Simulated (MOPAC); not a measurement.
# GeHSeClF2 (SMILES [F][Ge]([F])([Cl])[SeH]) at PM7

What is the adiabatic ionisation energy of GeHSeClF2 at PM7? 

The results are computed with MOPAC 23.2.5.

## (1) The structure to begin with

GeHSeClF2 has 6 atoms, charge 0, and is taken as a singlet. SMILES: `[F][Ge]([F])([Cl])[SeH]`. All atoms were displaced at random from a relaxed shape. The run starts from this shape.

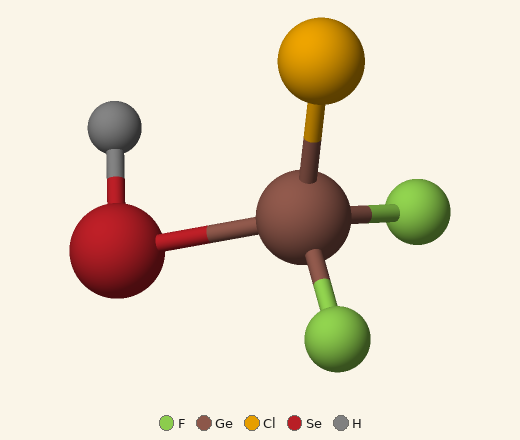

Viewed from a chosen angle; fluorine green, germanium brown, chlorine amber, selenium red, hydrogen grey.

## (2) A geometry optimisation at PM7

Input file run.mop:

```
PM7 GNORM=0.05 BONDS MULLIK CYCLES=300 DISP AUX(PRECISION=6) T=10M THREADS=1
job ClF2GeHSe

F      1.624965 1    -1.244392 1     0.496176 1
Ge     0.146092 1    -0.449347 1     0.139248 1
F     -0.878821 1    -0.820132 1     1.468391 1
Cl    -0.703192 1    -1.391632 1    -1.548451 1
Se     0.585074 1     1.809185 1    -0.050160 1
H     -0.758913 1     2.038133 1    -0.554865 1
```

On the command line:

```console
$ mopac run.mop
```

run.out:

```text
MOPAC v23.2.5
PM7 CALCULATION RESULTS
[...]
 *  GNORM      - EXIT WHEN GRADIENT NORM DROPS BELOW 0.050
[...]
           Empirical Formula: H F2 Ge Cl Se  =     6 atoms
      MOLECULAR POINT GROUP   :   C1
[...]
 CYCLE:     1 TIME:   0.004 TIME LEFT: 10.00M  GRAD.:   128.166 HEAT: -147.2191
[...]
 CYCLE:    22 TIME:   0.004 TIME LEFT: 10.00M  GRAD.:     0.042 HEAT: -175.7766
[...]
     SCF FIELD WAS ACHIEVED
[...]
                              SUM =       -175.77657 KCAL/MOL = FINAL HEAT OF FORMATION
          TOTAL ENERGY            =      -1462.08999 EV
          ELECTRONIC ENERGY       =      -3399.38922 EV
          CORE-CORE REPULSION     =       1937.29922 EV
          COSMO AREA              =        127.74 SQUARE ANGSTROMS
          COSMO VOLUME            =        120.13 CUBIC ANGSTROMS
          GRADIENT NORM           =          0.04160          =       0.01698 PER ATOM
          IONIZATION POTENTIAL    =          8.981998 EV
          HOMO LUMO ENERGIES (EV) =         -8.982 -1.849
          NO. OF FILLED LEVELS    =         16
          MOLECULAR WEIGHT        =        226.0077         POINT GROUP:  C1
[...]
                             CARTESIAN COORDINATES
   1    F        1.383831213    -1.201616388     0.462104435
   2   Ge        0.219975952    -0.387861266     0.240820898
   3    F       -0.721893335    -0.783933637     1.251006399
   4   Cl       -0.687017389    -1.346833698    -1.503566715
   5   Se        0.551318083     1.695324009    -0.054139693
   6    H       -0.817495440     1.915556579    -0.556121467
           Empirical Formula: H F2 Ge Cl Se  =     6 atoms
      MOLECULAR POINT GROUP   :   C1
[...]
              NET ATOMIC CHARGES AND DIPOLE CONTRIBUTIONS
  ATOM NO.   TYPE          CHARGE      No. of ELECS.   s-Pop       p-Pop       d-Pop
    1          F          -0.444713        7.4447     1.91973     5.52498
    2         Ge           0.978151        3.0218     1.14813     1.87372
    3          F          -0.459784        7.4598     1.92052     5.53927
    4         Cl          -0.313171        7.3132     1.99414     5.31331     0.00571
    5         Se           0.185081        5.8149     1.94398     3.87094
    6          H           0.054435        0.9456     0.94557
 DIPOLE           X         Y         Z       TOTAL
 POINT-CHG.     0.982     6.510    -0.550     6.606
 HYBRID        -0.793    -1.313     0.329     1.569
 SUM            0.189     5.196    -0.222     5.205
[...]
 * JOB ENDED NORMALLY *
[...]
```

It took 0.1 s on 1 thread of Arm Neoverse V2, shared host.

Step by step:

| step | energy from the first frame kept (eV) | largest force (eV/Å) |
| --- | --- | --- |
| 0 | 0.0000 | 3.1495 |
| 1 | -0.7351 | 2.3861 |
| 2 | -0.8700 | 3.4947 |
| 3 | -1.1708 | 0.8493 |
| 4 | -1.1958 | 0.4860 |
| 5 | -1.2173 | 0.2767 |
| 6 | -1.2259 | 0.2175 |
| 7 | -1.2307 | 0.1452 |
| 8 | -1.2326 | 0.0838 |
| 9 | -1.2338 | 0.0631 |
| 10 | -1.2361 | 0.0799 |
| 11 | -1.2367 | 0.0486 |
| 12 | -1.2372 | 0.0426 |
| 13 | -1.2374 | 0.0320 |
| 14 | -1.2380 | 0.0281 |
| 15 | -1.2382 | 0.0199 |
| 16 | -1.2383 | 0.0221 |
| 17 | -1.2383 | 0.0083 |
| 18 | -1.2384 | 0.0068 |
| 19 | -1.2384 | 0.0051 |
| 20 | -1.2384 | 0.0016 |
| 21 | -1.2384 | 0.0014 |

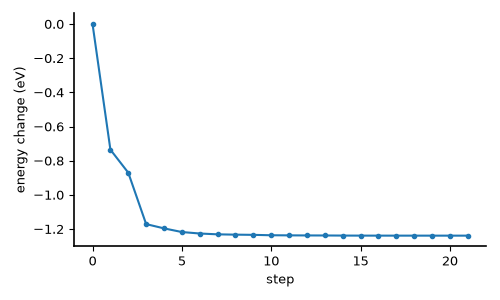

Energy along the run.

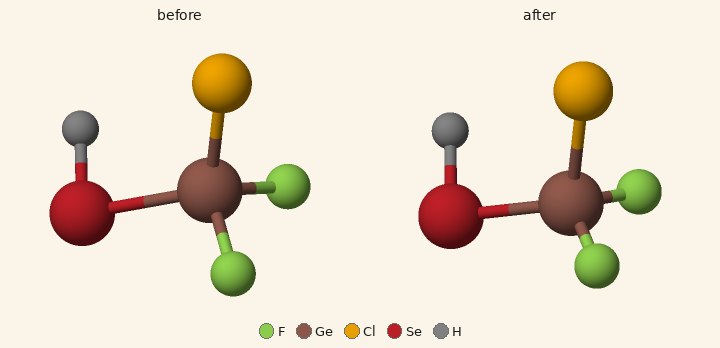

Before and after, at one scale.

After the run. Bond lengths: F1–Ge2 1.437 Å, Ge2–F3 1.437 Å, Ge2–Cl4 2.187 Å, Ge2–Se5 2.130 Å, Se5–H6 1.474 Å. Angles: F1–Ge2–F3 105.5°, F1–Ge2–Cl4 102.1°, F1–Ge2–Se5 116.7°, F3–Ge2–Cl4 99.7°, F3–Ge2–Se5 118.0°, Cl4–Ge2–Se5 112.5°, Ge2–Se5–H6 92.8°.

## (3) The doublet cation: a structure relaxation at PM7

Input file clf2gehse.mop:

```
PM7 CHARGE=1 DOUBLET GNORM=0.05 CYCLES=300 DISP THREADS=1 AUX(PRECISION=6)
ClF2GeHSe, PM7

F      1.383831 +1    -1.201616 +1     0.462104 +1
Ge     0.219976 +1    -0.387861 +1     0.240821 +1
F     -0.721893 +1    -0.783934 +1     1.251006 +1
Cl    -0.687017 +1    -1.346834 +1    -1.503567 +1
Se     0.551318 +1     1.695324 +1    -0.054140 +1
H     -0.817495 +1     1.915557 +1    -0.556121 +1
```

On the command line:

```console
$ mopac clf2gehse.mop
```

clf2gehse.out:

```text
MOPAC v23.2.5
PM7 CALCULATION RESULTS
[...]
 *  GNORM      - EXIT WHEN GRADIENT NORM DROPS BELOW 0.050
[...]
           Empirical Formula: H F2 Ge Cl Se  =     6 atoms
      MOLECULAR POINT GROUP   :   C1
[...]
 CYCLE:     1 TIME:   0.008 TIME LEFT:  2.00D  GRAD.:    54.007 HEAT:  28.02344
[...]
 CYCLE:    43 TIME:   0.004 TIME LEFT:  2.00D  GRAD.:     0.044 HEAT:  23.70902
[...]
     SCF FIELD WAS ACHIEVED
[...]
                              SUM =         23.70902 KCAL/MOL = FINAL HEAT OF FORMATION
          TOTAL ENERGY            =      -1453.43831 EV
          ELECTRONIC ENERGY       =      -3387.52050 EV
          CORE-CORE REPULSION     =       1934.08219 EV
          COSMO AREA              =        128.99 SQUARE ANGSTROMS
          COSMO VOLUME            =        120.91 CUBIC ANGSTROMS
          GRADIENT NORM           =          0.04423          =       0.01806 PER ATOM
          IONIZATION POTENTIAL    =         13.917221 EV
          ALPHA SOMO LUMO (EV)    =        -13.917 -6.648
          BETA  SOMO LUMO (EV)    =        -14.246 -8.323
          NO. OF ALPHA ELECTRONS  =         16
          NO. OF BETA  ELECTRONS  =         15
          MOLECULAR WEIGHT        =        226.0077         POINT GROUP:  C1
[...]
                             CARTESIAN COORDINATES
   1    F        1.378798011    -1.155358308     0.511821814
   2   Ge        0.188487272    -0.501497132     0.236810211
   3    F       -0.768104461    -0.678132720     1.228984876
   4   Cl       -0.609631730    -1.374551724    -1.535294623
   5   Se        0.541630586     1.723705320    -0.162704843
   6    H       -0.700999871     2.132938651     0.506753803
           Empirical Formula: H F2 Ge Cl Se  =     6 atoms
      MOLECULAR POINT GROUP   :   C1
[...]
              NET ATOMIC CHARGES AND DIPOLE CONTRIBUTIONS
  ATOM NO.   TYPE          CHARGE      No. of ELECS.   s-Pop       p-Pop       d-Pop
    1          F          -0.410127        7.4101     1.91334     5.49678
    2         Ge           1.123153        2.8768     1.08757     1.78928
    3          F          -0.432506        7.4325     1.91363     5.51887
    4         Cl          -0.156669        7.1567     1.99479     5.15606     0.00582
    5         Se           0.826535        5.1735     1.94452     3.22894
    6          H           0.049614        0.9504     0.95039
 DIPOLE           X         Y         Z       TOTAL
 POINT-CHG.     1.366     8.976    -1.303     9.173
 HYBRID        -0.695    -0.852     1.125     1.573
 SUM            0.672     8.124    -0.178     8.154
[...]
                    (S**2)  =    0.752418
[...]
 * JOB ENDED NORMALLY *
[...]
```

Run time: 0.18 s. Hardware: 1 thread of Arm Neoverse V2, shared host.

Step by step:

| step | energy from the first frame kept (eV) | largest force (eV/Å) |
| --- | --- | --- |
| 0 | 0.0000 | 1.9864 |
| 2 | -0.1076 | 1.2858 |
| 4 | -0.1465 | 0.2117 |
| 6 | -0.1514 | 0.0715 |
| 8 | -0.1533 | 0.0549 |
| 10 | -0.1566 | 0.1620 |
| 12 | -0.1625 | 0.1346 |
| 14 | -0.1699 | 0.1646 |
| 16 | -0.1769 | 0.2466 |
| 18 | -0.1804 | 0.0317 |
| 20 | -0.1828 | 0.0881 |
| 22 | -0.1840 | 0.0382 |
| 24 | -0.1850 | 0.0696 |
| 26 | -0.1855 | 0.0338 |
| 28 | -0.1861 | 0.0254 |
| 30 | -0.1867 | 0.0326 |
| 32 | -0.1869 | 0.0201 |
| 34 | -0.1870 | 0.0108 |
| 36 | -0.1871 | 0.0050 |
| 38 | -0.1871 | 0.0039 |
| 40 | -0.1871 | 0.0024 |
| 42 | -0.1871 | 0.0011 |

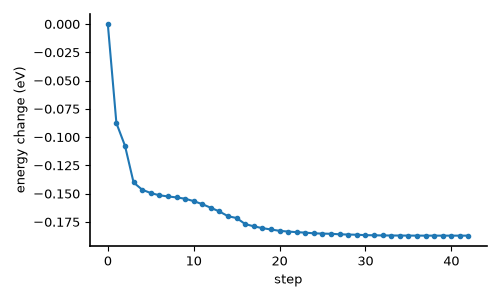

Energy along the run.

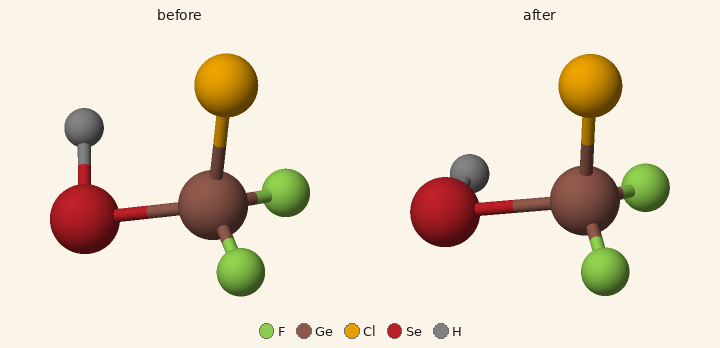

Before and after, at one scale.

After the run. Bond lengths: F1–Ge2 1.386 Å, Ge2–F3 1.389 Å, Ge2–Cl4 2.131 Å, Ge2–Se5 2.288 Å, Se5–H6 1.470 Å. Angles: F1–Ge2–F3 112.9°, F1–Ge2–Cl4 107.1°, F1–Ge2–Se5 111.2°, F3–Ge2–Cl4 106.5°, F3–Ge2–Se5 110.8°, Cl4–Ge2–Se5 108.1°, Ge2–Se5–H6 93.5°.

## (4) Outcome

At PM7:

| quantity | value |
| --- | --- |
| run 1, PM7: total energy at the end | -53.73082 Eh |
| run 1, PM7: dipole moment | 5.20 D |
| run 1, PM7: HOMO energy | -8.98 eV |
| run 1, PM7: LUMO energy | -1.85 eV |
| run 1, PM7: HOMO–LUMO gap | 7.13 eV |
| run 1, PM7: dispersion energy | -0.50 kJ/mol |
| run 1, PM7: heat of formation | -175.8 kcal/mol |
| doublet cation: total energy at the end | -53.41287 Eh |
| doublet cation: HOMO energy (over α and β) | -13.92 eV |
| doublet cation: LUMO energy (over α and β) | -8.32 eV |
| doublet cation: dispersion energy | -0.61 kJ/mol |
| doublet cation: heat of formation | 23.7 kcal/mol |
| doublet cation: ⟨S²⟩ | 0.752 |
| adiabatic ionisation energy (to the doublet cation, no zero-point term) | 8.651 eV |

What this shows: The adiabatic ionisation energy (to the doublet cation, no zero-point term) is 8.65 eV (835 kJ/mol). The optimisation (run 1, PM7) took 21 steps and changed the energy by -1.238 eV. Mulliken charges (run 1, PM7) run from -0.47 on F3 to +0.94 on Ge2. The optimisation (doublet cation) took 42 steps and changed the energy by -0.187 eV.
